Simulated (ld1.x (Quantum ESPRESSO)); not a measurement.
# Pseudopotential generation for Bk

Berkelium (Bk, Z = 97), core [Xe] 4f14 5d10 5f8, reference valence 6s2 6p6 6d1 7s2 7p0, valence charge 11. Computed at this level: PAW potential, BLYP, scalar-relativistic, made with ld1.x (Quantum ESPRESSO) 7.5.

## The input
```
 &input
   title='Bk', zed=97., rel=1, dft='BLYP', iswitch=3,
   config='[Rn] 5f8 6d1 7s2 7p0',
   nld=3, rlderiv=4.55, eminld=-6.0, emaxld=5.0, deld=0.02
 /
 &inputp
   pseudotype=3, lpaw=.true., tm=.true., lloc=-1, rcloc=2.25,
   nlcc=.true., new_core_ps=.true.,
   which_augfun='BESSEL', rmatch_augfun=2.00,
   file_pseudopw='Bk.UPF', file_wfcaegen='ae.wfc', file_wfcncgen='nc.wfc', file_beta='beta', file_chi='chi', file_wfcusgen='us.wfc'
 /
6
6S  1  0   2.00   0.00  1.85  3.12  0.0
7S  2  0   2.00   0.00  1.85  3.12  0.0
6P  2  1   6.00   0.00  2.15  2.30  0.0
7P  3  1   0.00   0.00  2.15  2.30  0.0
6D  3  2   1.00   0.00  3.30  4.20  0.0
6D  3  2   0.00   0.65  3.30  4.20  0.0
 &test
   configts(1)='6s2 6p6 6d1 7s2 7p0'
 /
```

## Input of the test run
```
 &input
   title='Bk', zed=97., rel=1, dft='BLYP', iswitch=2,
   config='[Rn] 5f8 6d1 7s2 7p0'
 /
 &test
   file_pseudo='Bk.UPF', nconf=8,
   configts(1)='6s2 6p6 6d1 7s2 7p0',
   configts(2)='6s2 6p6 6d1 7s1 7p0',
   configts(3)='6s2 6p6 6d1 7s0 7p0',
   configts(4)='6s2 6p6 6d0 7s0 7p0',
   configts(5)='6s2 6p6 6d2 7s1 7p0',
   configts(6)='6s2 6p5 6d1 7s2 7p0',
   configts(7)='6s2 6p6 6d1 7s0 7p1',
   configts(8)='6s2 6p6 6d0 7s2 7p1'
 /
```

Hardware: 1 CPU thread, shared host.

Launched with:
```bash
ld1.x < Bk.in > Bk.out
```

## The program's output
```
     Program LD1 v.7.5
     --------------------------- All-electron run ----------------------------

     Bk
     scalar relativistic calculation

     atomic number is 97.00
     dft =BLYP   lsd =0 sic =0 latt =0  beta=0.20 tr2=1.0E-14
     Exchange-correlation= BLYP
                           (   1   3   1   3   0   0   0)
     mesh =1295 r(mesh) =  99.51307 a.u. xmin = -7.00 dx = 0.01250
     1 Ry =  13.60569312 eV, c = 137.03599908

     n l     nl                  e(Ry)          e(Ha)          e(eV)
     1 0     1S 1( 2.00)     -9730.2937     -4865.1469   -132387.3902
     2 0     2S 1( 2.00)     -1857.3505      -928.6753    -25270.5413
     2 1     2P 1( 6.00)     -1510.1248      -755.0624    -20546.2940
     3 0     3S 1( 2.00)      -477.0387      -238.5193     -6490.4420
     3 1     3P 1( 6.00)      -381.9603      -190.9801     -5196.8342
     4 0     4S 1( 2.00)      -125.4660       -62.7330     -1707.0521
     4 1     4P 1( 6.00)       -94.5146       -47.2573     -1285.9367
     3 2     3D 1(10.00)      -306.7225      -153.3613     -4173.1724
     5 0     5S 1( 2.00)       -28.7270       -14.3635      -390.8504
     5 1     5P 1( 6.00)       -18.9095        -9.4548      -257.2770
     4 2     4D 1(10.00)       -65.8890       -32.9445      -896.4656
     6 0     6S 1( 2.00)        -4.2537        -2.1269       -57.8746
     5 2     5D 1(10.00)        -9.2670        -4.6335      -126.0844
     4 3     4F 1(14.00)       -36.3910       -18.1955      -495.1244
     6 1     6P 1( 6.00)        -1.9346        -0.9673       -26.3212
     5 3     5F 1( 8.00)        -0.5375        -0.2687        -7.3127
     6 2     6D 1( 1.00)        -0.1308        -0.0654        -1.7797
     7 0     7S 1( 2.00)        -0.3304        -0.1652        -4.4959
     7 1     7P 1( 0.00)        -0.0745        -0.0372        -1.0131

     final scf error:  9.7E-15 reached in  33 iterations

     Etot =  -64157.311424 Ry,  -32078.655712 Ha, -872904.690836 eV

     Ekin =   77501.546453 Ry,   38750.773226 Ha, 1054462.257592 eV
     Encl = -164268.980915 Ry,  -82134.490457 Ha,-2234993.343952 eV
     Eh   =   23652.578772 Ry,   11826.289386 Ha,  321809.728338 eV
     Exc  =   -1042.455734 Ry,    -521.227867 Ha,  -14183.332813 eV

     normalization and overlap integrals

     s(1S/1S) =  1.000000  <r> =   0.0126  <r2> =    0.0002  r(max) =   0.0074
     s(2S/2S) =  1.000000  <r> =   0.0527  <r2> =    0.0033  r(max) =   0.0445
     s(2P/2P) =  1.000000  <r> =   0.0500  <r2> =    0.0031  r(max) =   0.0388
     s(3S/3S) =  1.000000  <r> =   0.1363  <r2> =    0.0213  r(max) =   0.1256
     s(3P/3P) =  1.000000  <r> =   0.1419  <r2> =    0.0234  r(max) =   0.1304
     s(4S/4S) =  1.000000  <r> =   0.2935  <r2> =    0.0972  r(max) =   0.2795
     s(4P/4P) =  1.000000  <r> =   0.3188  <r2> =    0.1154  r(max) =   0.3013
     s(3D/3D) =  1.000000  <r> =   0.1295  <r2> =    0.0196  r(max) =   0.1068
     s(5S/5S) =  1.000000  <r> =   0.6003  <r2> =    0.4027  r(max) =   0.5699
     s(5P/5P) =  1.000000  <r> =   0.6791  <r2> =    0.5174  r(max) =   0.6378
     s(4D/4D) =  1.000000  <r> =   0.3298  <r2> =    0.1250  r(max) =   0.3051
     s(6S/6S) =  1.000000  <r> =   1.3154  <r2> =    1.9337  r(max) =   1.2066
     s(5D/5D) =  1.000000  <r> =   0.7874  <r2> =    0.7038  r(max) =   0.7138
     s(4F/4F) =  1.000000  <r> =   0.3214  <r2> =    0.1203  r(max) =   0.2626
     s(6P/6P) =  1.000000  <r> =   1.6553  <r2> =    3.0919  r(max) =   1.4554
     s(5F/5F) =  1.000000  <r> =   1.1878  <r2> =    1.7439  r(max) =   0.8939
     s(6D/6D) =  1.000000  <r> =   3.2251  <r2> =   12.8801  r(max) =   2.2262
     s(7S/7S) =  1.000000  <r> =   3.7711  <r2> =   16.1727  r(max) =   3.1591
     s(7P/7P) =  1.000000  <r> =   6.1311  <r2> =   43.9126  r(max) =   4.8321

     ------------------------ End of All-electron run ------------------------

     --------------------- Generating PAW atomic setup --------------------

      Generating local potential from pseudized AE potential:
      Matching radius rcloc =   2.2500

      Local pseudo, rcloc= 2.226 Estimated cut-off energy=     5.09 Ry

      Computing core charge for nlcc:

       r > 1.18 : true rho core
      Core charge pseudized with two Bessel functions
      Integrated core pseudo-charge :  29.41
      Wfc-us  6S rcutus= 3.159  Estimated cut-off energy=     6.14 Ry
      Wfc-us  7S rcutus= 3.159  Estimated cut-off energy=    12.35 Ry
      Wfc-us  6P rcutus= 2.283  Estimated cut-off energy=    16.08 Ry
      Wfc-us  7P rcutus= 2.283  Estimated cut-off energy=    27.74 Ry
      Wfc-us  6D rcutus= 4.159  Estimated cut-off energy=     6.73 Ry
      Wfc-us  6D rcutus= 4.159  Estimated cut-off energy=    12.61 Ry

     Required augmentation: BESSEL   radius:    2.000000
     Suggested rho cutoff for augmentation:  24.47 Ry

     Estimated PAW energy =-1100.408098 Ryd

     The PAW screened D coefficients
    -2.57813     2.75328     0.00000     0.00000     0.00000     0.00000
     2.75328     5.41565     0.00000     0.00000     0.00000     0.00000
     0.00000     0.00000     1.22336     0.43463     0.00000     0.00000
     0.00000     0.00000     0.43463     0.11551     0.00000     0.00000
     0.00000     0.00000     0.00000     0.00000    -0.06840     0.23220
     0.00000     0.00000     0.00000     0.00000     0.23220    -0.02120

     The PAW descreened D coefficients (US)
     3.38213    -0.06901     0.00000     0.00000     0.00000     0.00000
    -0.06901    -1.26495     0.00000     0.00000     0.00000     0.00000
     0.00000     0.00000     0.30906    -0.10750     0.00000     0.00000
     0.00000     0.00000    -0.10750    -0.10105     0.00000     0.00000
     0.00000     0.00000     0.00000     0.00000     2.64407    -1.06304
     0.00000     0.00000     0.00000     0.00000    -1.06304    -5.51435

     ------------------- End of pseudopotential generation -------------------

     --------------------------- All-electron run ----------------------------

     Bk
     scalar relativistic calculation

     atomic number is 97.00
     dft = SLA  LYP  B88  BLYP   lsd =0 sic =0 latt =0  beta=0.20 tr2=1.0E-14
     Exchange-correlation=  SLA  LYP  B88  BLYP
                           (   1   3   1   3   0   0   0)
     mesh =1295 r(mesh) =  99.51307 a.u. xmin = -7.00 dx = 0.01250
     1 Ry =  13.60569312 eV, c = 137.03599908

     n l     nl                  e(Ry)          e(Ha)          e(eV)
     1 0     1S 1( 2.00)     -9730.2937     -4865.1469   -132387.3902
     2 0     2S 1( 2.00)     -1857.3505      -928.6753    -25270.5413
     2 1     2P 1( 6.00)     -1510.1248      -755.0624    -20546.2940
     3 0     3S 1( 2.00)      -477.0387      -238.5193     -6490.4420
     3 1     3P 1( 6.00)      -381.9603      -190.9801     -5196.8342
     4 0     4S 1( 2.00)      -125.4660       -62.7330     -1707.0521
     4 1     4P 1( 6.00)       -94.5146       -47.2573     -1285.9367
     3 2     3D 1(10.00)      -306.7225      -153.3613     -4173.1724
     5 0     5S 1( 2.00)       -28.7270       -14.3635      -390.8504
     5 1     5P 1( 6.00)       -18.9095        -9.4548      -257.2770
     4 2     4D 1(10.00)       -65.8890       -32.9445      -896.4656
     6 0     6S 1( 2.00)        -4.2537        -2.1269       -57.8746
     5 2     5D 1(10.00)        -9.2670        -4.6335      -126.0844
     4 3     4F 1(14.00)       -36.3910       -18.1955      -495.1244
     6 1     6P 1( 6.00)        -1.9346        -0.9673       -26.3212
     5 3     5F 1( 8.00)        -0.5375        -0.2687        -7.3127
     6 2     6D 1( 1.00)        -0.1308        -0.0654        -1.7797
     7 0     7S 1( 2.00)        -0.3304        -0.1652        -4.4959
     7 1     7P 1( 0.00)        -0.0745        -0.0372        -1.0131

     final scf error:  9.7E-15 reached in  33 iterations

     Etot =  -64157.311424 Ry,  -32078.655712 Ha, -872904.690836 eV

     Ekin =   77501.546453 Ry,   38750.773226 Ha, 1054462.257592 eV
     Encl = -164268.980915 Ry,  -82134.490457 Ha,-2234993.343952 eV
     Eh   =   23652.578772 Ry,   11826.289386 Ha,  321809.728338 eV
     Exc  =   -1042.455734 Ry,    -521.227867 Ha,  -14183.332813 eV

     normalization and overlap integrals

     s(1S/1S) =  1.000000  <r> =   0.0126  <r2> =    0.0002  r(max) =   0.0074
     s(2S/2S) =  1.000000  <r> =   0.0527  <r2> =    0.0033  r(max) =   0.0445
     s(2P/2P) =  1.000000  <r> =   0.0500  <r2> =    0.0031  r(max) =   0.0388
     s(3S/3S) =  1.000000  <r> =   0.1363  <r2> =    0.0213  r(max) =   0.1256
     s(3P/3P) =  1.000000  <r> =   0.1419  <r2> =    0.0234  r(max) =   0.1304
     s(4S/4S) =  1.000000  <r> =   0.2935  <r2> =    0.0972  r(max) =   0.2795
     s(4P/4P) =  1.000000  <r> =   0.3188  <r2> =    0.1154  r(max) =   0.3013
     s(3D/3D) =  1.000000  <r> =   0.1295  <r2> =    0.0196  r(max) =   0.1068
     s(5S/5S) =  1.000000  <r> =   0.6003  <r2> =    0.4027  r(max) =   0.5699
     s(5P/5P) =  1.000000  <r> =   0.6791  <r2> =    0.5174  r(max) =   0.6378
     s(4D/4D) =  1.000000  <r> =   0.3298  <r2> =    0.1250  r(max) =   0.3051
     s(6S/6S) =  1.000000  <r> =   1.3154  <r2> =    1.9337  r(max) =   1.2066
     s(5D/5D) =  1.000000  <r> =   0.7874  <r2> =    0.7038  r(max) =   0.7138
     s(4F/4F) =  1.000000  <r> =   0.3214  <r2> =    0.1203  r(max) =   0.2626
     s(6P/6P) =  1.000000  <r> =   1.6553  <r2> =    3.0919  r(max) =   1.4554
     s(5F/5F) =  1.000000  <r> =   1.1878  <r2> =    1.7439  r(max) =   0.8939
     s(6D/6D) =  1.000000  <r> =   3.2251  <r2> =   12.8801  r(max) =   2.2262
     s(7S/7S) =  1.000000  <r> =   3.7711  <r2> =   16.1727  r(max) =   3.1591
     s(7P/7P) =  1.000000  <r> =   6.1311  <r2> =   43.9126  r(max) =   4.8321

     ------------------------ End of All-electron run ------------------------

     Computing logarithmic derivative in   4.56792
     Computing logarithmic derivative in   4.56792
     Computing the partial wave expansion
     R is outside the sphere for l=    0 j= 0.00
     R is outside the sphere for l=    0 j= 0.00
     R is outside the sphere for l=    1 j= 0.00
     R is outside the sphere for l=    1 j= 0.00
     R is outside the sphere for l=    2 j= 0.00
     R is outside the sphere for l=    2 j= 0.00

     ---------------------- Testing the pseudopotential ----------------------

     Bk
     scalar relativistic calculation

     atomic number is 97.00   valence charge is 11.00
     dft = SLA  LYP  B88  BLYP   lsd =0 sic =0 latt =0  beta=0.20 tr2=1.0E-14
     mesh =1295 r(mesh) =  99.51307 xmin = -7.00 dx = 0.01250

     n l     nl             e AE (Ry)        e PS (Ry)    De AE-PS (Ry)
     1 0     6S   1( 2.00)       -4.25371       -4.25364       -0.00006
     2 1     6P   1( 6.00)       -1.93457       -1.93453       -0.00005
     3 2     6D   1( 1.00)       -0.13081       -0.13079       -0.00002
     2 0     7S   1( 2.00)       -0.33044       -0.33044       -0.00001
     3 1     7P   1( 0.00)       -0.07446       -0.07446       -0.00000

     eps = 5.3E-15  iter = 50

     Etot =  -64157.311424 Ry,  -32078.655712 Ha, -872904.690836 eV
     Etotps = -1100.408103 Ry,    -550.204051 Ha,  -14971.814957 eV

     Ekin =     180.640810 Ry,      90.320405 Ha,    2457.743422 eV
     Encl =    -292.924089 Ry,    -146.462044 Ha,   -3985.435257 eV
     Ehrt =      54.331090 Ry,      27.165545 Ha,     739.212144 eV
     Ecxc =   -1042.455914 Ry,    -521.227957 Ha,  -14183.335266 eV
     (Ecc =     -76.147869 Ry,     -38.073934 Ha,   -1036.044532 eV)

     ---------------------- End of pseudopotential test ----------------------
```

## Output of the test run (extracts)
```
     ---------------------- Testing the pseudopotential ----------------------

     Bk
     scalar relativistic calculation

     atomic number is 97.00   valence charge is 11.00
     dft =SLA  LYP  B88  BLYP   lsd =0 sic =0 latt =0  beta=0.20 tr2=1.0E-14
     mesh =1295 r(mesh) =  99.51307 xmin = -7.00 dx = 0.01250

     n l     nl             e AE (Ry)        e PS (Ry)    De AE-PS (Ry)
     1 0     6S   1( 2.00)       -4.25371       -4.25364       -0.00006
     2 1     6P   1( 6.00)       -1.93457       -1.93452       -0.00005
     3 2     6D   1( 1.00)       -0.13081       -0.13079       -0.00002
     2 0     7S   1( 2.00)       -0.33044       -0.33044       -0.00001
     3 1     7P   1( 0.00)       -0.07446       -0.07446       -0.00000

     eps = 8.6E-15  iter = 64

     Etot =  -64157.311421 Ry,  -32078.655710 Ha, -872904.690790 eV
     Etotps = -1100.408103 Ry,    -550.204051 Ha,  -14971.814953 eV

     Ekin =     180.640811 Ry,      90.320405 Ha,    2457.743437 eV
     Encl =    -292.924089 Ry,    -146.462045 Ha,   -3985.435269 eV
     Ehrt =      54.331091 Ry,      27.165545 Ha,     739.212145 eV
     Ecxc =   -1042.455914 Ry,    -521.227957 Ha,  -14183.335266 eV
     (Ecc =     -76.147869 Ry,     -38.073934 Ha,   -1036.044532 eV)

     ---------------------- End of pseudopotential test ----------------------
```

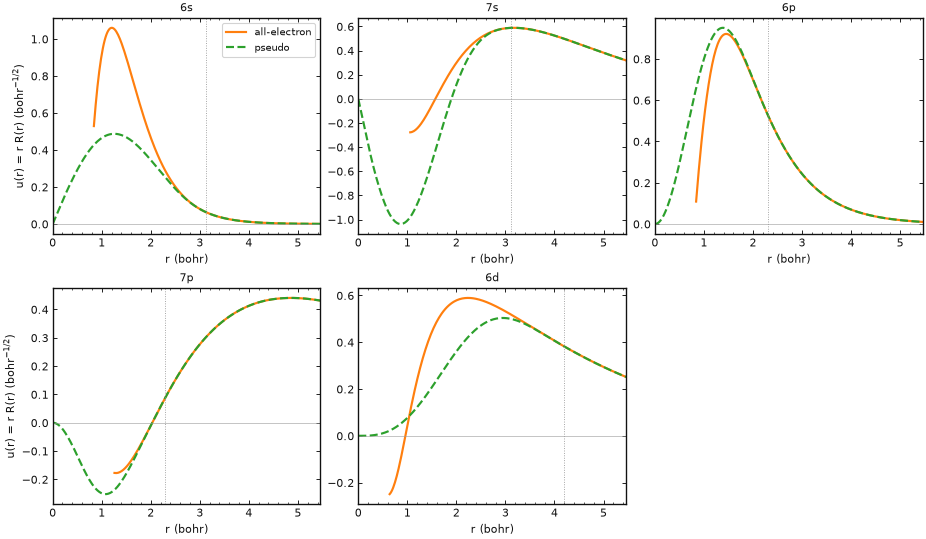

Partial waves u(r) = r R(r), all-electron (solid) and pseudo (dashed). Dotted lines mark the matching radii. The innermost oscillations of some all-electron curves aren't drawn. Pseudo-waves: 6s has no node; 7s has a node at about 1.9 bohr; 6p has no node; 7p has a node at about 2.0 bohr; 6d has no node. A node in 7s and 7p is allowed, since a lower shell of the same l is also in the valence. The s and d channels couldn't be tested for ghost states or cutoffs, since the overlap operator isn't positive definite there.

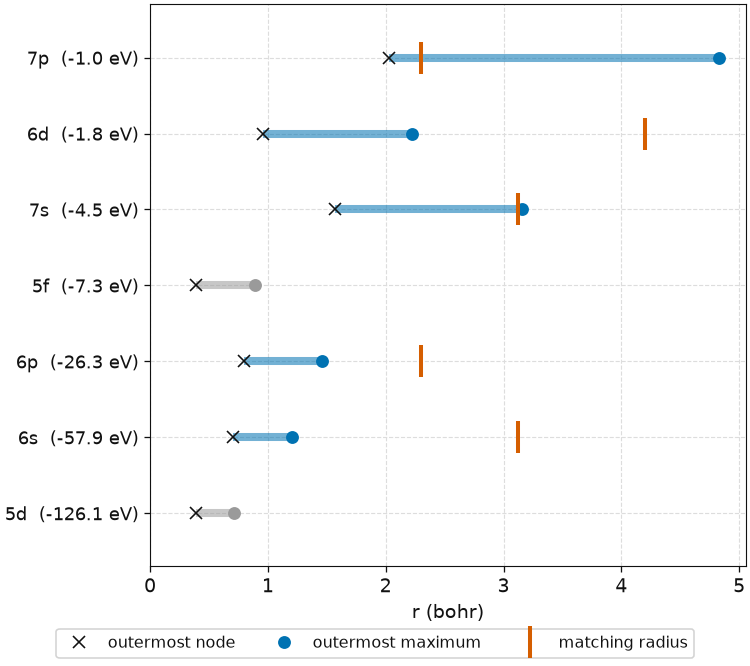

Outer shells of the all-electron reference atom: each bar runs from the outermost node (or the nucleus) to the outermost maximum of u(r); the tick is the radius chosen for the pseudo-wave. Shells without a tick have no pseudo-wave of their own. Levels, nodes and maxima are from ld1.x, scalar-relativistic.

- Radii against the shells: 6s: 3.12 bohr, outside the maximum; 6p: 2.30 bohr, outside the maximum; 7s: 3.12 bohr, between node and maximum; 6d: 4.20 bohr, outside the maximum; 7p: 2.30 bohr, between node and maximum.

## Summary

- outcome: generated, but the overlap operator is not positive, so unusable
- configuration tests: test run stopped at test 1 of 7 (negative rho)
- lowest eigenvalue of the overlap operator S in a Bessel basis (separate test): -2.6 (d channel); it is negative, so in a basis up to 400 Ry S is not positive definite
- range over which the phases arctan(r u′/u) at the test radius agree within 0.05 rad (a looser test near the poles than one of phase shifts): s: up to about 0.9 Ry; p: over the whole range computed; d: not judged, since its reference level lies on a steep step
- wall time: 2.5 s

## Notes

The s and d channels couldn't be tested for ghost states or cutoffs, since the overlap operator isn't positive definite there. The open f shell is frozen into the core, so the potential fits one valence alone and carries no f magnetism.
